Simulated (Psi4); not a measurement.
# AlHOF2 (SMILES [OH][Al]([F])[F]) at PBE0/def2-QZVP (density fitting, sweep point 5)

Aim: the vertical ionisation energy of AlHOF2 at PBE0/def2-QZVP (density fitting, sweep point 5), from 2 runs. 

The results are computed with Psi4 1.11.

### Step 1. Starting point

AlHOF2 has 5 atoms, charge 0, and is taken as a singlet. SMILES: `[OH][Al]([F])[F]`. The coordinates come from a PBE0-D4/def2-TZVP relaxation.

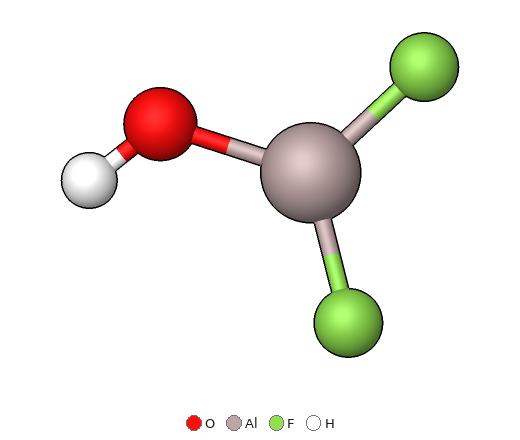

The structure, seen from a chosen angle (oxygen red, aluminium light grey, fluorine green, hydrogen white).

### Step 2. A single-point energy at PBE0/def2-QZVP (density fitting, sweep point 5)

run.py

```python
import psi4

psi4.set_memory('1600 MB')
psi4.set_num_threads(1)
psi4.core.set_output_file('run.log', False)

mol = psi4.geometry("""
O      0.004500     1.227000     0.002400
Al     0.185700    -0.435200     0.092100
F      1.487400    -1.050600     0.862600
F     -0.897900    -1.471800    -0.566700
H     -0.729900     1.657100    -0.431800
symmetry c1
""")

psi4.set_options({
    'basis': 'def2-QZVP',
    'puream': True,
    'scf_type': 'df',
    'dft_radial_points': 99,
    'dft_spherical_points': 590,
})

E, wfn = psi4.energy('pbe0', return_wfn=True)
print('E =', round(E, 9))
for k, v in sorted(psi4.core.scalar_variables().items()):
    print(f'{k:45s} {v:18.10f}')
```

Launch:

```sh
python run.py
```

run.log:

```text
[...]
  Running in c1 symmetry.
[...]
  Nuclear repulsion =  160.477498767309982
[...]
  Multiplicity = 1
[...]
  Nalpha       = 20
  Nbeta        = 20
[...]
    Number of basis functions: 271
[...]
   @DF-RKS iter   1:  -517.59645653327493   -6.75793e-01   3.76953e-03 ADIIS/DIIS
[...]
   @DF-RKS iter   8:  -517.92912760425531   -1.19429e-08   6.36808e-07 DIIS
[...]
    Orbital Energies [Eh]
    ---------------------
    Doubly Occupied:
       1A    -56.187107     2A    -24.747779     3A    -24.745747
       4A    -19.216916     5A     -4.214091     6A     -2.749066
       7A     -2.742935     8A     -2.741657     9A     -1.196488
      10A     -1.188005    11A     -1.028227    12A     -0.549707
      13A     -0.497492    14A     -0.471725    15A     -0.449562
      16A     -0.447588    17A     -0.435736    18A     -0.428146
      19A     -0.381637    20A     -0.367459
[...]
  @DF-RKS Final Energy:  -517.92912760425531
   => Energetics <=
    Nuclear Repulsion Energy =            160.4774987673099815
    One-Electron Energy =               -1041.2042002889163541
    Two-Electron Energy =                 399.4176555963528017
    DFT Exchange-Correlation Energy =     -36.6200816790016788
    Empirical Dispersion Energy =           0.0000000000000000
    VV10 Nonlocal Energy =                  0.0000000000000000
    Total Energy =                       -517.9291276042553136
[...]
 Multipole Moments:
 ------------------------------------------------------------------------------------
     Multipole            Electronic (a.u.)      Nuclear  (a.u.)        Total (a.u.)
 ------------------------------------------------------------------------------------
 L = 1.  Multiply by 2.5417464519 to convert [e a0] to [Debye]
 Dipole X            :          0.5649845           -1.0575995           -0.4926150
 Dipole Y            :         -2.9584434            3.4664567            0.5080133
 Dipole Z            :          0.3046949           -0.5933049           -0.2886100
 Magnitude           :                                                    0.7642269
[...]
```

On the terminal:

```text
E = -517.929127604
CURRENT ENERGY                                   -517.9291276043
CURRENT REFERENCE ENERGY                         -517.9291276043
DD SOLVATION ENERGY                                 0.0000000000
DFT FUNCTIONAL TOTAL ENERGY                      -517.9291276043
DFT TOTAL ENERGY                                 -517.9291276043
DFT VV10 ENERGY                                     0.0000000000
DFT XC ENERGY                                     -36.6200816790
GRID ELECTRONS ALPHA                               19.9999994011
GRID ELECTRONS BETA                                19.9999994011
GRID ELECTRONS TOTAL                               39.9999988022
NUCLEAR REPULSION ENERGY                          160.4774987673
ONE-ELECTRON ENERGY                             -1041.2042002889
PCM POLARIZATION ENERGY                             0.0000000000
PE ENERGY                                           0.0000000000
SCF ITERATION ENERGY                             -517.9291276043
SCF ITERATIONS                                      8.0000000000
SCF TOTAL ENERGY                                 -517.9291276043
TWO-ELECTRON ENERGY                               399.4176555964
XC GRID RADIAL POINTS                              99.0000000000
XC GRID SPHERICAL POINTS                          590.0000000000
XC GRID TOTAL POINTS                           282687.0000000000
```

Wall time 19 s (1 thread of AMD EPYC 9R45 (Zen 5), shared host); peak memory 1.2 GiB.

### Step 3. The doublet cation

job.py

```python
import psi4

psi4.set_memory(1600000000)
psi4.set_num_threads(1)
psi4.set_output_file('output.dat', False)

geom = psi4.geometry("""
1 2
O      0.004500     1.227000     0.002400
Al     0.185700    -0.435200     0.092100
F      1.487400    -1.050600     0.862600
F     -0.897900    -1.471800    -0.566700
H     -0.729900     1.657100    -0.431800
symmetry c1
""")

psi4.set_options({
    'basis': 'def2-QZVP',
    'reference': 'uks',
    'puream': True,
    'scf_type': 'df',
    'dft_radial_points': 99,
    'dft_spherical_points': 590,
    'maxiter': 150,
})

E, wfn = psi4.energy('pbe0', return_wfn=True)
print('E =', round(E, 9))
for k, v in sorted(psi4.core.scalar_variables().items()):
    print(f'{k:45s} {v:18.10f}')
```

Launch:

```sh
python job.py
```

output.dat:

```text
[...]
  Running in c1 symmetry.
[...]
  Nuclear repulsion =  160.477498767309982
[...]
  Multiplicity = 2
[...]
  Nalpha       = 20
  Nbeta        = 19
[...]
    Number of basis functions: 271
[...]
   @DF-UKS iter   1:  -517.30062489576051   -3.79962e-01   2.63264e-03 ADIIS/DIIS
[...]
   @DF-UKS iter  12:  -517.45516941137987   -1.30559e-07   6.77668e-07 DIIS
[...]
   @S^2 Observed:                7.550117348E-01
[...]
    Orbital Energies [Eh]
    ---------------------
    Alpha Occupied:
       1A    -56.465010     2A    -24.976803     3A    -24.973216
       4A    -19.673759     5A     -4.491324     6A     -3.025688
       7A     -3.021238     8A     -3.018004     9A     -1.468914
      10A     -1.418845    11A     -1.410303    12A     -0.942280
      13A     -0.843998    14A     -0.795495    15A     -0.717782
      16A     -0.688524    17A     -0.670640    18A     -0.664135
      19A     -0.657697    20A     -0.643788
    Alpha Virtual:
      21A     -0.282935    22A     -0.223641    23A     -0.195461
      24A     -0.139487    25A     -0.095990    26A     -0.076612
[...]
  @DF-UKS Final Energy:  -517.45516941137987
   => Energetics <=
    Nuclear Repulsion Energy =            160.4774987673099815
    One-Electron Energy =               -1029.9219793147481141
    Two-Electron Energy =                 388.3367402884813373
    DFT Exchange-Correlation Energy =     -36.3474291524230182
    Empirical Dispersion Energy =           0.0000000000000000
    VV10 Nonlocal Energy =                  0.0000000000000000
    Total Energy =                       -517.4551694113798703
[...]
 Multipole Moments:
 ------------------------------------------------------------------------------------
     Multipole            Electronic (a.u.)      Nuclear  (a.u.)        Total (a.u.)
 ------------------------------------------------------------------------------------
 L = 1.  Multiply by 2.5417464519 to convert [e a0] to [Debye]
 Dipole X            :          0.2358277           -1.0575995           -0.8217718
 Dipole Y            :         -0.9220589            3.4664567            2.5443978
 Dipole Z            :          0.1306465           -0.5933049           -0.4626584
 Magnitude           :                                                    2.7135441
[...]
```

On the terminal:

```text
E = -517.455169411
CURRENT ENERGY                                   -517.4551694114
CURRENT REFERENCE ENERGY                         -517.4551694114
DD SOLVATION ENERGY                                 0.0000000000
DFT FUNCTIONAL TOTAL ENERGY                      -517.4551694114
DFT TOTAL ENERGY                                 -517.4551694114
DFT VV10 ENERGY                                     0.0000000000
DFT XC ENERGY                                     -36.3474291524
GRID ELECTRONS ALPHA                               19.9999994317
GRID ELECTRONS BETA                                18.9999993370
GRID ELECTRONS TOTAL                               38.9999987687
NUCLEAR REPULSION ENERGY                          160.4774987673
ONE-ELECTRON ENERGY                             -1029.9219793147
PCM POLARIZATION ENERGY                             0.0000000000
PE ENERGY                                           0.0000000000
SCF ITERATION ENERGY                             -517.4551694114
SCF ITERATIONS                                     12.0000000000
SCF TOTAL ENERGY                                 -517.4551694114
TWO-ELECTRON ENERGY                               388.3367402885
XC GRID RADIAL POINTS                              99.0000000000
XC GRID SPHERICAL POINTS                          590.0000000000
XC GRID TOTAL POINTS                           282687.0000000000
```

It took 44 s on 1 thread of AMD EPYC 9R45 (Zen 5), shared host; peak memory 1.2 GiB.

### Step 4. Results

At PBE0/def2-QZVP (density fitting, sweep point 5):

| quantity | value |
| --- | --- |
| singlet AlHOF2: total energy | -517.92913 Eh |
| singlet AlHOF2: dipole moment | 1.94 D |
| singlet AlHOF2: HOMO energy | -10.00 eV |
| singlet AlHOF2: LUMO energy | -1.25 eV |
| singlet AlHOF2: HOMO–LUMO gap | 8.75 eV |
| doublet cation: total energy | -517.45517 Eh |
| doublet cation: HOMO energy (highest over α and β) | -17.41 eV |
| doublet cation: LUMO energy (lowest over α and β) | -15.71 eV |
| doublet cation: ⟨S²⟩ | 0.755 |
| vertical ionisation energy (to the doublet cation) | 12.897 eV |

**Reading.** Removing an electron at fixed nuclei costs 12.90 eV (1244 kJ/mol). −ε(HOMO) before ionisation, 10.00 eV, is 2.90 eV below this ionisation energy.
